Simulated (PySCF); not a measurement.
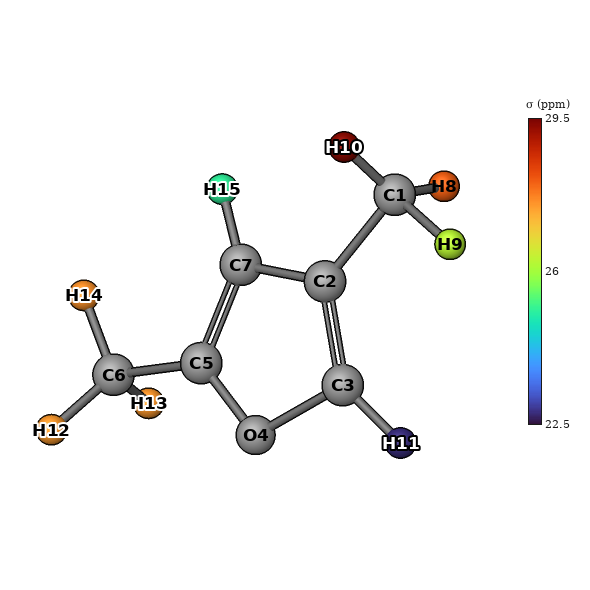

Atoms are coloured by their isotropic NMR shieldings (H only, the others grey). Geometry: a frame of a GFN2-xTB molecular-dynamics simulation, not a minimum. Level of theory: GIAO PBE0/pcSseg-1 NMR shielding, non-relativistic, gas phase (PySCF 2.14.0).

Question: Which H atom is the most shielded (lowest chemical shift)?

Answer: H10 (29.32 ppm).

Question: Which H atom is the least shielded (highest chemical shift)?

Answer: H11 (22.79 ppm).

Question: How wide is the range of H shifts?

Answer: 6.53 ppm.

Give the isotropic NMR shieldings of the H atoms atom by atom.

| atom | σ (ppm) |
| --- | --- |
| H8 | 28.04 |
| H9 | 26.23 |
| H10 | 29.32 |
| H11 | 22.79 |
| H12 | 27.48 |
| H13 | 27.51 |
| H14 | 27.57 |
| H15 | 25.11 |

The PBE0/pcSseg-1 NMR shielding run behind this (15 atoms in its input) needed 50 s (wall time) on one thread (processor not recorded).
